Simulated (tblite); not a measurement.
# CH3N2OSi: geometry relaxation

The run: geometry relaxation of CH3N2OSi, multiplicity 2. Method and program: GFN2-xTB geometry optimisation, gas phase (tblite 0.8.0).

It belongs to a series of runs on one base structure; here: H removed from N.

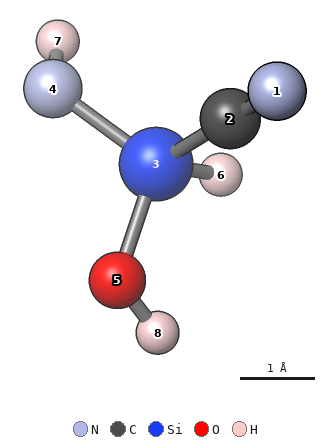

The structure as given in the input (ball-and-stick view, seen at an oblique angle; atoms are numbered from 1 in the order of the input). Bond lengths as drawn: C–N 1.14 Å, C–Si 1.82 Å, H–N 1.04 Å, H–O 0.99 Å, H–Si 1.47 Å, N–Si 1.76 Å and O–Si 1.71 Å.

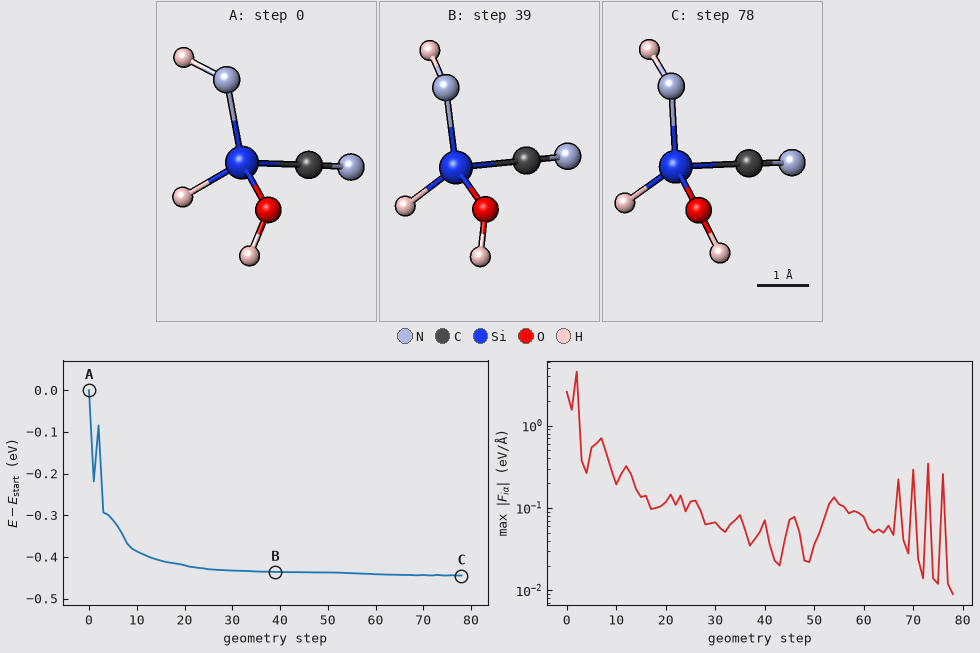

Frames of the relaxation (ball-and-stick view, seen at a tilt) above the curves, on which the letters mark them (steps are counted from 0).

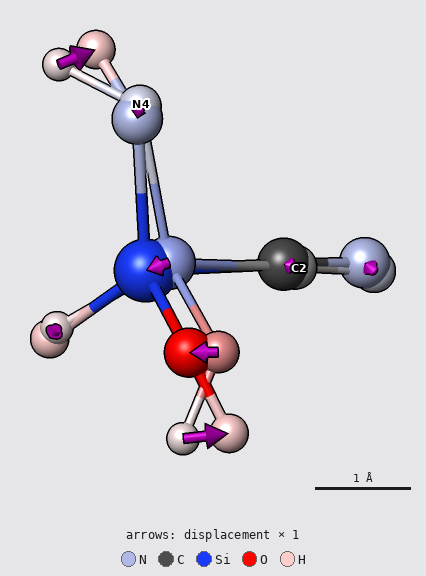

Start (faint) and end (solid) with the displacements as pink arrows, at true length (ball-and-stick view, seen at a tilt). The two geometries are laid on each other by the best rigid fit. H8 moves most after the best rigid fit: 0.49 Å. Largest moves by element: H 0.49 Å, O 0.31 Å, Si 0.27 Å, N 0.17 Å, C 0.15 Å. Among the contacts that change: Si3–O5 1.713 → 1.616 Å, Si3–N4 1.757 → 1.667 Å, C2–Si3 1.822 → 1.910 Å, O5–H8 0.985 → 0.952 Å. Among the angles that change: N4–Si3–H6 114.3° → 125.7°, Si3–O5–H8 113.2° → 123.6°, C2–Si3–N4 110.9° → 101.0°. The energy falls by 0.445 eV in 78 geometry steps. The largest force component goes from 2.6 to 0.009 eV/Å. (Atoms are counted from 1 in the order of the input.)

The input that produced these results follows, with the program's output.

Input file
```
{"job": {"kind": "relax", "xc": "GFN2-xTB", "basis": "xTB"}, "charge": 0, "multiplicity": 2}
N     -1.682500     2.179100     0.414100
C     -1.005700     1.284900     0.206100
Si     0.095100    -0.129300    -0.122600
N     -0.639800    -1.633500     0.409600
O      1.542100     0.134500     0.756300
H      0.457300    -0.102900    -1.548500
H     -1.026400    -2.229000    -0.344300
H      2.269000     0.505600     0.204600
```

The first line tells a small driver script what to run in tblite; the rest is the geometry in Å.

Run as:
```bash
OMP_NUM_THREADS=1 python <driver script> task.json out
```

The program's output
```
step      E/eV     max force
  0    -413.95747    3.397
  1    -414.17655    1.966
  2    -414.04200    5.752
  3    -414.25086    0.378
  4    -414.25641    0.287
  5    -414.26889    0.630
  6    -414.28359    0.637
  7    -414.30344    0.740
  8    -414.32583    0.503
  9    -414.33756    0.368
 10    -414.34419    0.279
 11    -414.34968    0.262
 12    -414.35474    0.322
 13    -414.35949    0.259
 14    -414.36320    0.213
 15    -414.36651    0.191
 16    -414.36943    0.155
 17    -414.37155    0.120
 18    -414.37317    0.118
 19    -414.37509    0.146
 20    -414.37761    0.154
 21    -414.38097    0.171
 22    -414.38246    0.121
 23    -414.38406    0.168
 24    -414.38513    0.109
 25    -414.38730    0.132
 26    -414.38793    0.128
 27    -414.38879    0.096
 28    -414.38918    0.074
 29    -414.38998    0.074
 30    -414.39050    0.076
 31    -414.39077    0.076
 32    -414.39102    0.075
 33    -414.39145    0.075
 34    -414.39202    0.085
 35    -414.39255    0.103
 36    -414.39297    0.068
 37    -414.39316    0.038
 38    -414.39331    0.046
 39    -414.39361    0.069
 40    -414.39392    0.096
 41    -414.39412    0.046
 42    -414.39419    0.026
 43    -414.39424    0.027
 44    -414.39431    0.052
 45    -414.39446    0.093
 46    -414.39465    0.098
 47    -414.39481    0.067
 48    -414.39488    0.026
 49    -414.39492    0.023
 50    -414.39496    0.045
 51    -414.39506    0.066
 52    -414.39528    0.101
 53    -414.39565    0.137
 54    -414.39631    0.156
 55    -414.39665    0.129
 56    -414.39729    0.106
 57    -414.39763    0.086
 58    -414.39797    0.113
 59    -414.39849    0.102
 60    -414.39926    0.111
 61    -414.39958    0.062
 62    -414.39994    0.070
 63    -414.40023    0.078
 64    -414.40034    0.069
 65    -414.40065    0.083
 66    -414.40094    0.057
 67    -414.40082    0.272
 68    -414.40152    0.047
 69    -414.40174    0.029
 70    -414.40094    0.321
 71    -414.40193    0.030
 72    -414.40203    0.018
 73    -414.40074    0.378
 74    -414.40214    0.017
 75    -414.40221    0.015
 76    -414.40163    0.286
 77    -414.40232    0.013
 78    -414.40238    0.010
```

Trajectory as extended XYZ (Å, eV, eV/Å), 13 of the 79 frames kept, from step=0 to step=78
```
8
Properties=species:S:1:pos:R:3:forces:R:3 step=0 energy=-413.95747
N    -1.6825    2.1791    0.4141   -0.0960   0.1350  -0.0010
C    -1.0057    1.2849    0.2061   -0.7730   0.8150   0.3040
Si    0.0951   -0.1293   -0.1226    1.9440  -2.5670   1.0820
N    -0.6398   -1.6335    0.4096    0.4780   1.2400  -1.4020
O     1.5421    0.1345    0.7563   -0.7580   0.2710  -1.7830
H     0.4573   -0.1029   -1.5485   -0.1250   0.0990   0.0350
H    -1.0264   -2.2290   -0.3443    0.2050   0.4900   0.8630
H     2.2690    0.5056    0.2046   -0.8750  -0.4840   0.9040
8
Properties=species:S:1:pos:R:3:forces:R:3 step=6 energy=-414.28359
N    -1.6779    2.1722    0.4065   -0.2620   0.3130   0.0850
C    -1.0177    1.2646    0.2229    0.2750  -0.4640  -0.1190
Si    0.1602   -0.1874   -0.1487    0.0220   0.0770   0.3140
N    -0.5975   -1.5838    0.3625   -0.0350  -0.2220  -0.0210
O     1.5002    0.1372    0.7076   -0.2220  -0.0950   0.0890
H     0.4406   -0.0773   -1.5548    0.0810   0.1750  -0.6070
H    -1.0550   -2.2113   -0.2827   -0.1060   0.1100   0.2240
H     2.2561    0.4952    0.2622    0.2460   0.1060   0.0350
8
Properties=species:S:1:pos:R:3:forces:R:3 step=13 energy=-414.35949
N    -1.6721    2.1156    0.4098    0.0040  -0.1240   0.0130
C    -1.0262    1.1994    0.1992    0.0860  -0.0850  -0.1090
Si    0.2007   -0.2141   -0.2422   -0.0490   0.1280   0.0020
N    -0.5131   -1.6040    0.3483    0.1500   0.1290  -0.0450
O     1.4793    0.1324    0.6923   -0.1350  -0.0950  -0.0660
H     0.4338    0.0373   -1.6808    0.0150  -0.0290   0.2570
H    -1.1903   -2.1629   -0.1388   -0.1110   0.0430   0.0030
H     2.2968    0.5058    0.3877    0.0410   0.0320  -0.0560
8
Properties=species:S:1:pos:R:3:forces:R:3 step=20 energy=-414.37761
N    -1.6981    2.0462    0.4255   -0.0820   0.0130  -0.0310
C    -1.0225    1.1722    0.1452   -0.0280   0.0260   0.1090
Si    0.2168   -0.2113   -0.2618    0.0990  -0.0040  -0.1180
N    -0.4600   -1.6219    0.3109   -0.0350  -0.0070  -0.0210
O     1.4892    0.1063    0.6808   -0.0070  -0.0430   0.0380
H     0.4593    0.0818   -1.6842    0.0320  -0.0780   0.1050
H    -1.2777   -2.0799   -0.0540   -0.0070   0.0560  -0.0110
H     2.3021    0.5161    0.4130    0.0260   0.0370  -0.0720
8
Properties=species:S:1:pos:R:3:forces:R:3 step=26 energy=-414.38793
N    -1.7438    2.0237    0.4150    0.0270  -0.0810  -0.0210
C    -1.0224    1.1737    0.1734   -0.0220   0.0230   0.0100
Si    0.2306   -0.2035   -0.2479   -0.0160  -0.0110   0.0340
N    -0.4569   -1.6228    0.2924   -0.1230  -0.0350  -0.0120
O     1.5164    0.0870    0.6868    0.0300   0.0110  -0.0290
H     0.4973    0.0533   -1.6636    0.0010   0.0160  -0.0230
H    -1.3098   -2.0309   -0.0554    0.0640   0.0570   0.0210
H     2.2978    0.5290    0.3748    0.0390   0.0200   0.0210
8
Properties=species:S:1:pos:R:3:forces:R:3 step=32 energy=-414.39102
N    -1.7724    1.9770    0.4069   -0.0010  -0.0170   0.0090
C    -1.0184    1.1526    0.1790   -0.0040  -0.0120  -0.0220
Si    0.2466   -0.2094   -0.2537    0.0100   0.0140   0.0260
N    -0.4650   -1.6195    0.2804    0.0290   0.0460   0.0510
O     1.5398    0.0765    0.6716    0.0030  -0.0320   0.0210
H     0.5144    0.0641   -1.6658   -0.0080   0.0060  -0.0310
H    -1.3515   -1.9771   -0.0279   -0.0340  -0.0130  -0.0390
H     2.3156    0.5453    0.3851    0.0050   0.0080  -0.0150
8
Properties=species:S:1:pos:R:3:forces:R:3 step=39 energy=-414.39361
N    -1.7894    1.9494    0.4056   -0.0450   0.0510   0.0140
C    -1.0172    1.1432    0.1770    0.0350  -0.0380   0.0000
Si    0.2587   -0.2103   -0.2449    0.0050  -0.0220  -0.0450
N    -0.4932   -1.5898    0.3152    0.0220   0.0330   0.0150
O     1.5657    0.0577    0.6663   -0.0110  -0.0220  -0.0030
H     0.5148    0.0604   -1.6623    0.0070   0.0020   0.0100
H    -1.3522   -1.9573   -0.0570   -0.0020  -0.0080   0.0020
H     2.3219    0.5561    0.3755   -0.0100   0.0040   0.0070
8
Properties=species:S:1:pos:R:3:forces:R:3 step=46 energy=-414.39465
N    -1.7893    1.9444    0.4094    0.0660  -0.0690  -0.0180
C    -1.0190    1.1363    0.1755   -0.0560   0.0780   0.0180
Si    0.2623   -0.2117   -0.2603   -0.0030  -0.0020   0.0050
N    -0.5042   -1.5676    0.3328   -0.0100  -0.0170  -0.0020
O     1.5699    0.0357    0.6552    0.0360   0.0120  -0.0220
H     0.5195    0.0697   -1.6741    0.0050  -0.0020   0.0040
H    -1.3457   -1.9618   -0.0526    0.0040   0.0050   0.0020
H     2.3155    0.5646    0.3895   -0.0420  -0.0050   0.0130
8
Properties=species:S:1:pos:R:3:forces:R:3 step=52 energy=-414.39528
N    -1.7952    1.9263    0.4109   -0.0440   0.0710   0.0160
C    -1.0122    1.1333    0.1745    0.0660  -0.0740  -0.0180
Si    0.2683   -0.2167   -0.2666    0.0010   0.0150   0.0130
N    -0.5164   -1.5543    0.3424   -0.0230  -0.0280  -0.0070
O     1.5888    0.0063    0.6363   -0.0250  -0.0280   0.0140
H     0.5315    0.0738   -1.6765   -0.0140  -0.0070  -0.0180
H    -1.3564   -1.9497   -0.0462    0.0210   0.0110   0.0030
H     2.3006    0.5904    0.4006    0.0190   0.0400  -0.0020
8
Properties=species:S:1:pos:R:3:forces:R:3 step=58 energy=-414.39797
N    -1.7263    1.9741    0.4139    0.0080   0.0320   0.0130
C    -0.9711    1.1531    0.1799   -0.0520  -0.0270  -0.0070
Si    0.2573   -0.2366   -0.2748   -0.0120   0.0110  -0.0350
N    -0.5318   -1.5626    0.3522    0.0040  -0.0250   0.0030
O     1.5989   -0.0385    0.6024    0.0920   0.0610  -0.0240
H     0.4975    0.0619   -1.6907   -0.0120  -0.0420   0.0210
H    -1.3292   -2.0167   -0.0598    0.0080   0.0380  -0.0130
H     2.2137    0.6746    0.4524   -0.0370  -0.0480   0.0420
8
Properties=species:S:1:pos:R:3:forces:R:3 step=65 energy=-414.40065
N    -1.6938    1.9968    0.4177    0.0220  -0.0380   0.0020
C    -0.9700    1.1479    0.1810   -0.0330   0.0510   0.0080
Si    0.2545   -0.2438   -0.2765    0.0060  -0.0140  -0.0230
N    -0.5191   -1.5825    0.3462   -0.0300   0.0010  -0.0150
O     1.6107   -0.0471    0.5790    0.0550   0.0610  -0.0090
H     0.4771    0.0392   -1.6975   -0.0080  -0.0210   0.0100
H    -1.3314   -2.0127   -0.0642    0.0290   0.0140   0.0080
H     2.1810    0.7115    0.4898   -0.0410  -0.0540   0.0200
8
Properties=species:S:1:pos:R:3:forces:R:3 step=72 energy=-414.40203
N    -1.6610    2.0086    0.4288   -0.0040  -0.0060   0.0080
C    -0.9515    1.1511    0.1813    0.0110   0.0060  -0.0040
Si    0.2555   -0.2538   -0.2895   -0.0030   0.0110   0.0030
N    -0.5323   -1.5727    0.3569    0.0050   0.0010   0.0020
O     1.6310   -0.0610    0.5369   -0.0140  -0.0100  -0.0010
H     0.4586    0.0163   -1.7141    0.0000  -0.0130  -0.0120
H    -1.3209   -2.0286   -0.0695   -0.0030  -0.0010  -0.0030
H     2.1297    0.7494    0.5446    0.0080   0.0120   0.0070
8
Properties=species:S:1:pos:R:3:forces:R:3 step=78 energy=-414.40238
N    -1.6453    2.0150    0.4365   -0.0060   0.0010   0.0060
C    -0.9414    1.1556    0.1800    0.0090  -0.0010  -0.0030
Si    0.2544   -0.2563   -0.2958   -0.0010   0.0060   0.0020
N    -0.5326   -1.5729    0.3571    0.0020   0.0010   0.0000
O     1.6370   -0.0628    0.5188   -0.0030   0.0050  -0.0010
H     0.4495    0.0019   -1.7238    0.0000  -0.0080  -0.0060
H    -1.3177   -2.0353   -0.0691   -0.0010   0.0000  -0.0010
H     2.1052    0.7642    0.5718    0.0000  -0.0040   0.0040
```

Key numbers

| quantity | value |
| --- | --- |
| outcome | converged |
| total energy | −414.4024 eV |
| hardware | 1 CPU thread, shared host |
| peak memory | 0.18 GiB |

The GFN2-xTB geometry optimisation behind this (8 atoms in its input) took 0.26 s (wall time) on one thread of Arm Neoverse V2. The machine was shared with other jobs, which can slow a run.
